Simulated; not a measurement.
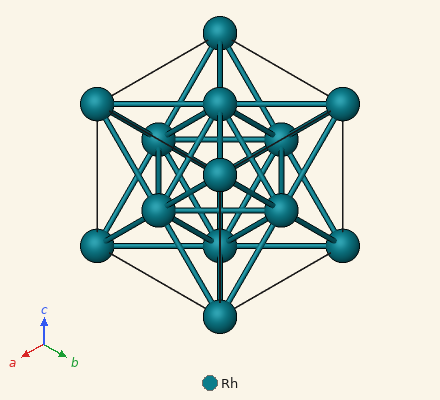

Rh (Fm-3m, No. 225): the input geometry of a calculation.

```xyz
4
Lattice="3.9017 0.0000 0.0000 0.0000 3.9017 0.0000 0.0000 0.0000 3.9017" Properties=species:S:1:pos:R:3 pbc="T T T"
Rh    0.0000    0.0000    0.0000
Rh    0.0000    1.9508    1.9508
Rh    1.9508    0.0000    1.9508
Rh    1.9508    1.9508    0.0000
```

**What will an iDPC-like image along [111] show? Simulated as the projected potential of neutral atoms (B = 0.5 Å²) blurred by a 0.70 Å probe, the thin-sample limit of integrated differential phase contrast. Shot noise and a slight drift were added.**

The columns repeat on a hexagonal net with a repeat of 1.59 Å (plane group p6mm). All columns are alike (Rh). The shortest distance between visible columns is 1.59 Å in projection. Along the beam the structure repeats every 6.76 Å (by the cell; the image doesn't show it).

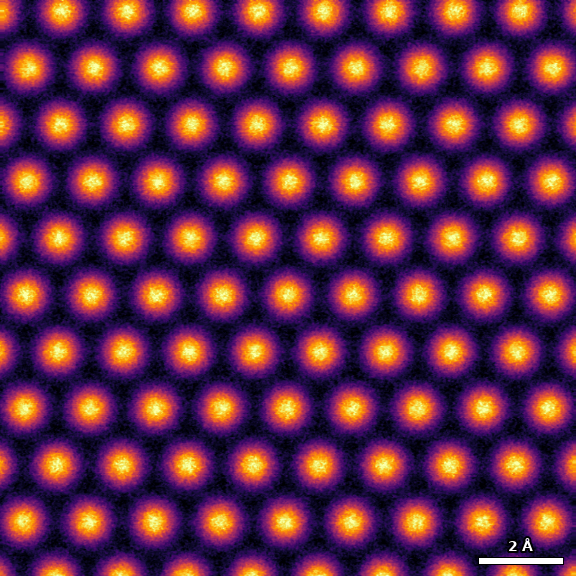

The simulated image.

Run time: a run of the calculation behind this took 0.72 s of wall time on 4 threads (processor not recorded). The program was a development build.
